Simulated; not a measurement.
## Run report: Be$_{3}$GaSb$_{3}$, geometry relaxation (part 1 of 2)

System: Be$_{3}$GaSb$_{3}$ (7 atoms in the cell).
Method: DFT, PBEsol, plane waves, PAW, no spin polarisation.

The structure was built on a prototype by a generator; it need not be a known phase. Figures and captions count atoms from 1; the log counts them from 0 in places.

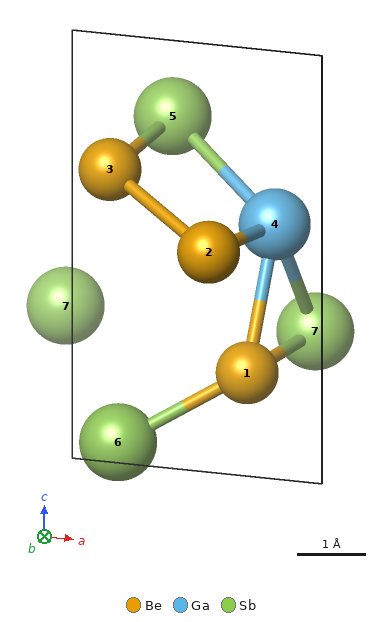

Fig. 1: The input geometry (ball-and-stick view of the cell of the calculation, set on other vectors, along the b axis; atoms are numbered from 1 in the order of the input). An atom can appear more than once, as a periodic image.

Input:
```yaml
crystal:
  lattice:
    - [5.2421129078, -1.9697573302, -0.2054540351]
    - [5.2594664571, 2.0199612872, -0.2607560503]
    - [-1.0942824285, -0.0945825344, 6.4063933124]
  atoms:
    - { symbol: Be, position: [0.2678721056, 0.299777938, 0.7584328143] }
    - { symbol: Be, position: [0.434909097, 0.45447056, 0.4862028538] }
    - { symbol: Be, position: [0.8500232985, 0.8491882572, 0.3166831633] }
    - { symbol: Ga, position: [0.254362753, 0.18961812, 0.4051854781] }
    - { symbol: Sb, position: [0.5851108214, 0.5982032697, 0.1770829285] }
    - { symbol: Sb, position: [0.8297800933, 0.8166909383, 0.9517887114] }
    - { symbol: Sb, position: [0.0496037409, 0.0268403801, 0.6454160848] }
kpoints:
  mp_grid: { grid: [6, 6, 4] }
hamiltonian:
  xc: pbesol
scf:
  occupations: { method: fermi_dirac, width: 0.05 }
relax:
  f_tol: 0.01
  cell: {}
  max_steps: 120
```

Hardware: 4 threads of Arm Neoverse V1, 112 GiB of memory available, shared host.

Run as:
```bash
dft run input.yaml --threads 4 --pin off --max-ram 4608MiB --backend cpu --events-out ev --progress --plain --runs-dir out
```

Output:
```
Engine: dft, aarch64-unknown-linux-gnu
Pseudopotentials: kind: paw
Pseudopotential: Be, paw, valence charge 2, recommended cutoff 420 eV (normal), Be.paw
Pseudopotential: Ga, paw, valence charge 13, recommended cutoff 420 eV (normal), Ga.paw
Pseudopotential: Sb, paw, valence charge 15, recommended cutoff 420 eV (normal), Sb.paw
Functional definition: PBEsol
  exchange = pbesol_x
  correlation = pbesol_c
Crystal: 7 atoms, lattice volume = 133.163 Å³
Basis set: ecut = 420 eV, 2609 PW (Γ), exchange–correlation on 80×80×90 points (8 copies of the dense FFT grid, shifted against one another)
Bands: 39, of which v1, the nominal top of the filled ones, is band 32 counted from 1 (31 counted from 0)
Symmetry: 1 space group operations
Space group: P1 (ITA 1), of the structure as read, at distance tolerance 5.1e-5 Å
k-points: 76 of 144 (time reversal used)
Non-local potential: Be, projectors of the file, l = 0: 2, l = 1: 2, l = 2: 1
Non-local potential: Ga, projectors of the file, l = 0: 2, l = 1: 2, l = 2: 3, l = 3: 1
Non-local potential: Sb, projectors of the file, l = 0: 2, l = 1: 2, l = 2: 2, l = 3: 2
PAW form: soft (Blöchl's): semilocal exchange-correlation on the pseudo side does not see the compensation charge
PAW frozen core: Be, regenerated for the run's functional, and the local potential with it (the file was generated under x = pbe(κ = 0.804, μ = 0.2195149727645171), c = pbe(β = 0.06672455060314922))
PAW frozen core: Ga, regenerated for the run's functional, and the local potential with it (the file was generated under x = pbe(κ = 0.804, μ = 0.2195149727645171), c = pbe(β = 0.06672455060314922))
PAW frozen core: Sb, regenerated for the run's functional, and the local potential with it (the file was generated under x = pbe(κ = 0.804, μ = 0.2195149727645171), c = pbe(β = 0.06672455060314922))
PAW one-centre angular grid: Be, 110 points (default); XC on 64 Gauss nodes
PAW one-centre angular grid: Ga, 590 points (default); XC on 64 Gauss nodes
PAW one-centre angular grid: Sb, 590 points (default); XC on 64 Gauss nodes
Initial density: superposition of atomic densities (neutral atoms: chi_scale 0, normalization atom), corrected by the library's trained network
Initial wavefunctions: pseudopotential atomic-orbital guess
Functional: x = pbesol(κ = 0.804, μ = 0.12345679012345678), c = pbesol(β = 0.046)
SCF iter   1: F=—  HF=-23236.319701 eV  |F-HF|=—  |Δ(HF+E_count)|=         —  Δρ=3.45e-3  dr2=3.90e-2  ethr=1.77e-3  ⟨swp⟩=8.8  Hψ=13885  notcnv=0  defer=22
preconditioner: auto → Kerker (q_TF=auto, 2.415 Å⁻¹)  [metal: Δε(μ)=0.029 eV  Ē_g=10.624 eV  σ=0.050 eV  W_gap=0.15  n_scr=26 (ndim 8)  ℏωp=18.8 eV  f_vac=0.000  D(μ)=1.36/eV (n_scr^D=4)]
SCF iter   2: F=—  HF=-23236.307009 eV  |F-HF|=—  |Δ(HF+E_count)|=   1.27e-2  Δρ=2.20e-3  dr2=1.54e-2  ethr=6.09e-5  ⟨swp⟩=1.3  Hψ=3622  notcnv=0  defer=51
SCF iter   3: F=—  HF=-23236.304239 eV  |F-HF|=—  |Δ(HF+E_count)|=   2.77e-3  Δρ=1.14e-3  dr2=1.44e-3  ethr=2.41e-5  ⟨swp⟩=2.0  Hψ=4238  notcnv=0  defer=51
SCF iter   4: F=—  HF=-23236.303356 eV  |F-HF|=—  |Δ(HF+E_count)|=   8.83e-4  Δρ=4.49e-4  dr2=5.12e-4  ethr=2.25e-6  ⟨swp⟩=2.0  Hψ=3561  notcnv=0  defer=51
SCF iter   5: F=—  HF=-23236.303276 eV  |F-HF|=—  |Δ(HF+E_count)|=   8.01e-5  Δρ=1.67e-4  dr2=7.82e-5  ethr=8.00e-7  ⟨swp⟩=2.0  Hψ=5293  notcnv=0  defer=51
SCF iter   6: F=—  HF=-23236.303233 eV  |F-HF|=—  |Δ(HF+E_count)|=   4.34e-5  Δρ=7.73e-5  dr2=1.52e-5  ethr=1.22e-7  ⟨swp⟩=2.0  Hψ=4140  notcnv=0  defer=53
SCF iter   7: F=—  HF=-23236.303230 eV  |F-HF|=—  |Δ(HF+E_count)|=   2.30e-6  Δρ=2.89e-5  dr2=1.13e-6  ethr=2.37e-8  ⟨swp⟩=2.0  Hψ=4155  notcnv=0  defer=53
SCF iter   8: F=-23236.303230 eV  HF=-23236.303230 eV  |F-HF|=3.00e-8  |Δ(HF+E_count)|=   1.55e-7  Δρ=5.10e-6  dr2=5.34e-8  ethr=1.56e-10  ⟨swp⟩=3.0  Hψ=12665  notcnv=0
SCF 1 converged in 8 iterations: F = -23236.303230 eV  dr2 = 5.34e-8
  greatest PAW one-centre occupation: 0.996 electrons in one spin orbital (limit 2), on the Sb atom at site 4 (counted from 0), in its partial waves of l = 2
relax step   1: F+E_penalty+E_count = -23236.30323028 eV  Δ(F+E_penalty+E_count) = +0.000e0 eV  max|allowed force component| = 1.041e0 eV/Å  Δτ_max = 0.0000 Å  P = +3.336 GPa  Ω = 133.163 Å³  (8 SCF iters, dr2 threshold 1.00e-7 eV, accepted)
Crystal: 7 atoms, lattice volume = 136.390 Å³
Basis set: ecut = 420 eV, 2675 PW (Γ), exchange–correlation on 80×80×90 points (8 copies of the dense FFT grid, shifted against one another)
Initial density: handed on by an earlier stage of this run
Initial wavefunctions: those handed on with the density
iter 1 solved again at ethr=1.55e-4 eV; its pass at ethr=3.10e-3 eV (dr2=9.93e-2 eV) is discarded
SCF iter   1: F=—  HF=-23236.630775 eV  |F-HF|=—  |Δ(HF+E_count)|=         —  Δρ=9.36e-3  dr2=9.90e-2  ethr=1.55e-4  ⟨swp⟩=2.1  Hψ=18373  notcnv=0
preconditioner: auto → Kerker (q_TF=auto, 2.405 Å⁻¹)  [metal: Δε(μ)=0.021 eV  Ē_g=10.552 eV  σ=0.050 eV  W_gap=0.10  n_scr=26 (ndim 8)  ℏωp=18.5 eV  f_vac=0.000  D(μ)=1.78/eV (n_scr^D=6)]
SCF iter   2: F=—  HF=-23236.612564 eV  |F-HF|=—  |Δ(HF+E_count)|=   1.82e-2  Δρ=5.25e-3  dr2=3.74e-2  ethr=1.55e-4  ⟨swp⟩=2.0  Hψ=3429  notcnv=0
SCF iter   3: F=—  HF=-23236.602814 eV  |F-HF|=—  |Δ(HF+E_count)|=   9.75e-3  Δρ=9.10e-4  dr2=1.10e-3  ethr=5.85e-5  ⟨swp⟩=2.2  Hψ=4805  notcnv=0
SCF iter   4: F=—  HF=-23236.602094 eV  |F-HF|=—  |Δ(HF+E_count)|=   7.21e-4  Δρ=5.26e-4  dr2=2.68e-4  ethr=1.71e-6  ⟨swp⟩=2.5  Hψ=4295  notcnv=0
SCF iter   5: F=—  HF=-23236.601962 eV  |F-HF|=—  |Δ(HF+E_count)|=   1.32e-4  Δρ=1.69e-4  dr2=4.59e-5  ethr=4.19e-7  ⟨swp⟩=2.0  Hψ=3494  notcnv=0
SCF iter   6: F=—  HF=-23236.601955 eV  |F-HF|=—  |Δ(HF+E_count)|=   6.56e-6  Δρ=4.36e-5  dr2=4.40e-6  ethr=7.17e-8  ⟨swp⟩=2.0  Hψ=4254  notcnv=0
SCF iter   7: F=-23236.601955 eV  HF=-23236.601955 eV  |F-HF|=1.10e-7  |Δ(HF+E_count)|=   8.30e-8  Δρ=1.20e-5  dr2=3.96e-7  ethr=1.09e-9  ⟨swp⟩=5.0  Hψ=11895  notcnv=0
SCF 2 converged in 7 iterations: F = -23236.601955 eV  dr2 = 3.96e-7
relax step   2: F+E_penalty+E_count = -23236.60195475 eV  Δ(F+E_penalty+E_count) = -2.987e-1 eV  max|allowed force component| = 3.215e-1 eV/Å  Δτ_max = 0.1211 Å  P = +0.278 GPa  Ω = 136.390 Å³  energy of the carried Pulay correction = -6.991e-4 eV  (7 SCF iters, dr2 threshold 7.00e-7 eV, accepted)
Crystal: 7 atoms, lattice volume = 137.376 Å³
Basis set: ecut = 420 eV, 2687 PW (Γ), exchange–correlation on 80×80×90 points (8 copies of the dense FFT grid, shifted against one another)
iter 1 solved again at ethr=2.47e-5 eV; its pass at ethr=3.10e-3 eV (dr2=1.58e-2 eV) is discarded
SCF iter   1: F=—  HF=-23236.656266 eV  |F-HF|=—  |Δ(HF+E_count)|=         —  Δρ=3.63e-3  dr2=1.59e-2  ethr=2.47e-5  ⟨swp⟩=1.8  Hψ=17682  notcnv=0
preconditioner: auto → Kerker (q_TF=auto, 2.402 Å⁻¹)  [metal: Δε(μ)=0.018 eV  Ē_g=10.478 eV  σ=0.050 eV  W_gap=0.09  n_scr=26 (ndim 8)  ℏωp=18.5 eV  f_vac=0.000  D(μ)=1.53/eV (n_scr^D=6)]
SCF iter   2: F=—  HF=-23236.653797 eV  |F-HF|=—  |Δ(HF+E_count)|=   2.47e-3  Δρ=2.09e-3  dr2=6.35e-3  ethr=2.47e-5  ⟨swp⟩=1.0  Hψ=2964  notcnv=0
SCF iter   3: F=—  HF=-23236.652319 eV  |F-HF|=—  |Δ(HF+E_count)|=   1.48e-3  Δρ=2.36e-4  dr2=1.57e-4  ethr=9.93e-6  ⟨swp⟩=2.0  Hψ=3597  notcnv=0
SCF iter   4: F=—  HF=-23236.652269 eV  |F-HF|=—  |Δ(HF+E_count)|=   5.02e-5  Δρ=9.85e-5  dr2=3.32e-5  ethr=2.45e-7  ⟨swp⟩=2.3  Hψ=3693  notcnv=0
SCF iter   5: F=—  HF=-23236.652266 eV  |F-HF|=—  |Δ(HF+E_count)|=   2.84e-6  Δρ=4.00e-5  dr2=3.77e-6  ethr=5.19e-8  ⟨swp⟩=2.0  Hψ=4257  notcnv=0
SCF iter   6: F=—  HF=-23236.652266 eV  |F-HF|=—  |Δ(HF+E_count)|=   4.25e-7  Δρ=3.10e-5  dr2=1.58e-6  ethr=1.09e-9  ⟨swp⟩=5.1  Hψ=11893  notcnv=0
SCF iter   7: F=-23236.652264 eV  HF=-23236.652265 eV  |F-HF|=1.62e-7  |Δ(HF+E_count)|=   9.39e-7  Δρ=8.53e-6  dr2=2.43e-7  ethr=1.09e-9  ⟨swp⟩=5.0  Hψ=10233  notcnv=0
SCF 3 converged in 7 iterations: F = -23236.652264 eV  dr2 = 2.43e-7
relax step   3: F+E_penalty+E_count = -23236.65226446 eV  Δ(F+E_penalty+E_count) = -5.031e-2 eV  max|allowed force component| = 1.320e-1 eV/Å  Δτ_max = 0.1090 Å  P = -0.489 GPa  Ω = 137.376 Å³  energy of the carried Pulay correction = -9.093e-4 eV  (7 SCF iters, dr2 threshold 7.00e-7 eV, accepted)
Crystal: 7 atoms, lattice volume = 135.427 Å³
Basis set: ecut = 420 eV, 2641 PW (Γ), exchange–correlation on 80×80×90 points (8 copies of the dense FFT grid, shifted against one another)
iter 1 solved again at ethr=1.07e-5 eV; its pass at ethr=3.10e-3 eV (dr2=6.86e-3 eV) is discarded
SCF iter   1: F=—  HF=-23236.664530 eV  |F-HF|=—  |Δ(HF+E_count)|=         —  Δρ=1.88e-3  dr2=7.06e-3  ethr=1.07e-5  ⟨swp⟩=2.6  Hψ=16347  notcnv=0
preconditioner: auto → Kerker (q_TF=auto, 2.408 Å⁻¹)  [metal: Δε(μ)=0.023 eV  Ē_g=10.520 eV  σ=0.050 eV  W_gap=0.11  n_scr=26 (ndim 8)  ℏωp=18.6 eV  f_vac=0.000  D(μ)=1.52/eV (n_scr^D=6)]
SCF iter   2: F=—  HF=-23236.663573 eV  |F-HF|=—  |Δ(HF+E_count)|=   9.57e-4  Δρ=1.08e-3  dr2=2.87e-3  ethr=1.07e-5  ⟨swp⟩=1.0  Hψ=2964  notcnv=0
SCF iter   3: F=—  HF=-23236.663024 eV  |F-HF|=—  |Δ(HF+E_count)|=   5.49e-4  Δρ=1.71e-4  dr2=4.48e-5  ethr=4.49e-6  ⟨swp⟩=2.0  Hψ=3617  notcnv=0
SCF iter   4: F=—  HF=-23236.662997 eV  |F-HF|=—  |Δ(HF+E_count)|=   2.73e-5  Δρ=1.06e-4  dr2=1.45e-5  ethr=7.00e-8  ⟨swp⟩=2.0  Hψ=4275  notcnv=0
SCF iter   5: F=—  HF=-23236.662986 eV  |F-HF|=—  |Δ(HF+E_count)|=   1.06e-5  Δρ=3.75e-5  dr2=4.13e-6  ethr=2.27e-8  ⟨swp⟩=2.0  Hψ=4203  notcnv=0
SCF iter   6: F=-23236.662985 eV  HF=-23236.662985 eV  |F-HF|=9.00e-8  |Δ(HF+E_count)|=   6.65e-7  Δρ=1.24e-5  dr2=3.07e-7  ethr=1.09e-9  ⟨swp⟩=3.1  Hψ=12413  notcnv=0
SCF 4 converged in 6 iterations: F = -23236.662985 eV  dr2 = 3.07e-7
relax step   4: F+E_penalty+E_count = -23236.66298520 eV  Δ(F+E_penalty+E_count) = -1.072e-2 eV  max|allowed force component| = 6.567e-2 eV/Å  Δτ_max = 0.0327 Å  P = +0.118 GPa  Ω = 135.427 Å³  energy of the carried Pulay correction = -4.924e-4 eV  (6 SCF iters, dr2 threshold 7.00e-7 eV, accepted)
Crystal: 7 atoms, lattice volume = 135.030 Å³
Basis set: ecut = 420 eV, 2627 PW (Γ), exchange–correlation on 80×80×90 points (8 copies of the dense FFT grid, shifted against one another)
iter 1 solved again at ethr=1.36e-5 eV; its pass at ethr=3.10e-3 eV (dr2=8.68e-3 eV) is discarded
SCF iter   1: F=—  HF=-23236.666927 eV  |F-HF|=—  |Δ(HF+E_count)|=         —  Δρ=2.99e-3  dr2=9.10e-3  ethr=1.36e-5  ⟨swp⟩=2.0  Hψ=16280  notcnv=0
preconditioner: auto → Kerker (q_TF=auto, 2.409 Å⁻¹)  [metal: Δε(μ)=0.013 eV  Ē_g=10.505 eV  σ=0.050 eV  W_gap=0.06  n_scr=26 (ndim 8)  ℏωp=18.6 eV  f_vac=0.000  D(μ)=1.81/eV (n_scr^D=6)]
SCF iter   2: F=—  HF=-23236.665432 eV  |F-HF|=—  |Δ(HF+E_count)|=   1.50e-3  Δρ=1.66e-3  dr2=3.52e-3  ethr=1.36e-5  ⟨swp⟩=1.0  Hψ=2964  notcnv=0
SCF iter   3: F=—  HF=-23236.664635 eV  |F-HF|=—  |Δ(HF+E_count)|=   7.97e-4  Δρ=1.95e-4  dr2=4.50e-5  ethr=5.50e-6  ⟨swp⟩=2.0  Hψ=3652  notcnv=0
SCF iter   4: F=—  HF=-23236.664619 eV  |F-HF|=—  |Δ(HF+E_count)|=   1.61e-5  Δρ=9.75e-5  dr2=1.04e-5  ethr=7.02e-8  ⟨swp⟩=2.0  Hψ=4290  notcnv=0
SCF iter   5: F=—  HF=-23236.664611 eV  |F-HF|=—  |Δ(HF+E_count)|=   8.10e-6  Δρ=3.67e-5  dr2=2.22e-6  ethr=1.63e-8  ⟨swp⟩=2.0  Hψ=4256  notcnv=0
SCF iter   6: F=-23236.664610 eV  HF=-23236.664610 eV  |F-HF|=6.77e-8  |Δ(HF+E_count)|=   3.76e-7  Δρ=1.28e-5  dr2=2.67e-7  ethr=4.21e-10  ⟨swp⟩=3.4  Hψ=12662  notcnv=0
SCF 5 converged in 6 iterations: F = -23236.664610 eV  dr2 = 2.67e-7
relax step   5: F+E_penalty+E_count = -23236.66461034 eV  Δ(F+E_penalty+E_count) = -1.625e-3 eV  max|allowed force component| = 8.355e-2 eV/Å  Δτ_max = 0.0606 Å  P = +0.060 GPa  Ω = 135.030 Å³  energy of the carried Pulay correction = -4.066e-4 eV  (6 SCF iters, dr2 threshold 2.70e-7 eV, accepted)
Crystal: 7 atoms, lattice volume = 135.184 Å³
Basis set: ecut = 420 eV, 2635 PW (Γ), exchange–correlation on 80×80×90 points (8 copies of the dense FFT grid, shifted against one another)
iter 1 solved again at ethr=1.69e-6 eV; its pass at ethr=3.10e-3 eV (dr2=1.08e-3 eV) is discarded
SCF iter   1: F=—  HF=-23236.667335 eV  |F-HF|=—  |Δ(HF+E_count)|=         —  Δρ=1.14e-3  dr2=1.13e-3  ethr=1.69e-6  ⟨swp⟩=3.0  Hψ=15188  notcnv=0
preconditioner: auto → Kerker (q_TF=auto, 2.409 Å⁻¹)  [metal: Δε(μ)=0.028 eV  Ē_g=10.511 eV  σ=0.050 eV  W_gap=0.14  n_scr=26 (ndim 8)  ℏωp=18.6 eV  f_vac=0.000  D(μ)=1.65/eV (n_scr^D=6)]
SCF iter   2: F=—  HF=-23236.667139 eV  |F-HF|=—  |Δ(HF+E_count)|=   1.96e-4  Δρ=6.18e-4  dr2=4.19e-4  ethr=1.69e-6  ⟨swp⟩=1.0  Hψ=2964  notcnv=0
SCF iter   3: F=—  HF=-23236.667016 eV  |F-HF|=—  |Δ(HF+E_count)|=   1.23e-4  Δρ=8.21e-5  dr2=1.11e-5  ethr=6.54e-7  ⟨swp⟩=2.0  Hψ=3690  notcnv=0
SCF iter   4: F=—  HF=-23236.667016 eV  |F-HF|=—  |Δ(HF+E_count)|=   7.44e-7  Δρ=5.60e-5  dr2=2.86e-6  ethr=1.73e-8  ⟨swp⟩=2.0  Hψ=4261  notcnv=0
SCF iter   5: F=—  HF=-23236.667012 eV  |F-HF|=—  |Δ(HF+E_count)|=   3.15e-6  Δρ=1.75e-5  dr2=4.80e-7  ethr=4.48e-9  ⟨swp⟩=2.0  Hψ=4218  notcnv=0
SCF iter   6: F=-23236.667012 eV  HF=-23236.667012 eV  |F-HF|=2.78e-8  |Δ(HF+E_count)|=   1.62e-8  Δρ=5.13e-6  dr2=4.75e-8  ethr=6.82e-10  ⟨swp⟩=4.6  Hψ=10237  notcnv=0
SCF 6 converged in 6 iterations: F = -23236.667012 eV  dr2 = 4.75e-8
relax step   6: F+E_penalty+E_count = -23236.66701239 eV  Δ(F+E_penalty+E_count) = -2.402e-3 eV  max|allowed force component| = 2.170e-2 eV/Å  Δτ_max = 0.0268 Å  P = +0.019 GPa  Ω = 135.184 Å³  energy of the carried Pulay correction = -4.398e-4 eV  (6 SCF iters, dr2 threshold 4.36e-7 eV, accepted)
Crystal: 7 atoms, lattice volume = 135.250 Å³
Basis set: ecut = 420 eV, 2637 PW (Γ), exchange–correlation on 80×80×90 points (8 copies of the dense FFT grid, shifted against one another)
iter 1 solved again at ethr=1.07e-6 eV; its pass at ethr=3.10e-3 eV (dr2=6.85e-4 eV) is discarded
SCF iter   1: F=—  HF=-23236.667478 eV  |F-HF|=—  |Δ(HF+E_count)|=         —  Δρ=5.60e-4  dr2=7.43e-4  ethr=1.07e-6  ⟨swp⟩=2.1  Hψ=14839  notcnv=0
preconditioner: auto → Kerker (q_TF=auto, 2.408 Å⁻¹)  [metal: Δε(μ)=0.010 eV  Ē_g=10.506 eV  σ=0.050 eV  W_gap=0.05  n_scr=24 (ndim 8)  ℏωp=18.6 eV  f_vac=0.000  D(μ)=1.74/eV (n_scr^D=6)]
SCF iter   2: F=—  HF=-23236.667361 eV  |F-HF|=—  |Δ(HF+E_count)|=   1.17e-4  Δρ=3.42e-4  dr2=3.11e-4  ethr=1.07e-6  ⟨swp⟩=1.0  Hψ=2964  notcnv=0
SCF iter   3: F=—  HF=-23236.667272 eV  |F-HF|=—  |Δ(HF+E_count)|=   8.92e-5  Δρ=4.01e-5  dr2=3.73e-6  ethr=4.85e-7  ⟨swp⟩=2.0  Hψ=3651  notcnv=0
SCF iter   4: F=—  HF=-23236.667253 eV  |F-HF|=—  |Δ(HF+E_count)|=   1.84e-5  Δρ=1.97e-5  dr2=6.81e-7  ethr=5.82e-9  ⟨swp⟩=2.0  Hψ=4258  notcnv=0
SCF iter   5: F=—  HF=-23236.667253 eV  |F-HF|=—  |Δ(HF+E_count)|=   6.14e-8  Δρ=1.19e-5  dr2=1.87e-7  ethr=1.06e-9  ⟨swp⟩=2.0  Hψ=4258  notcnv=0
SCF iter   6: F=—  HF=-23236.667253 eV  |F-HF|=—  |Δ(HF+E_count)|=   1.45e-7  Δρ=3.94e-6  dr2=3.05e-8  ethr=2.92e-10  ⟨swp⟩=2.1  Hψ=4277  notcnv=0
SCF iter   7: F=-23236.667253 eV  HF=-23236.667253 eV  |F-HF|=6.98e-10  |Δ(HF+E_count)|=  4.40e-10  Δρ=9.66e-7  dr2=2.62e-9  ethr=4.60e-11  ⟨swp⟩=4.1  Hψ=9578  notcnv=0
SCF 7 converged in 7 iterations: F = -23236.667253 eV  dr2 = 2.62e-9
relax step   7: F+E_penalty+E_count = -23236.66725309 eV  Δ(F+E_penalty+E_count) = -2.407e-4 eV  max|allowed force component| = 1.584e-2 eV/Å  Δτ_max = 0.0121 Å  P = -0.006 GPa  Ω = 135.250 Å³  energy of the carried Pulay correction = -4.541e-4 eV  (7 SCF iters, dr2 threshold 2.94e-8 eV, accepted)
Crystal: 7 atoms, lattice volume = 135.227 Å³
iter 1 solved again at ethr=8.27e-8 eV; its pass at ethr=3.10e-3 eV (dr2=5.29e-5 eV) is discarded
```

The PBEsol relaxation behind this (7 atoms in its input) took 84 s (wall time) on 4 threads of Arm Neoverse V1. The machine was shared with other jobs. The program was a development build.
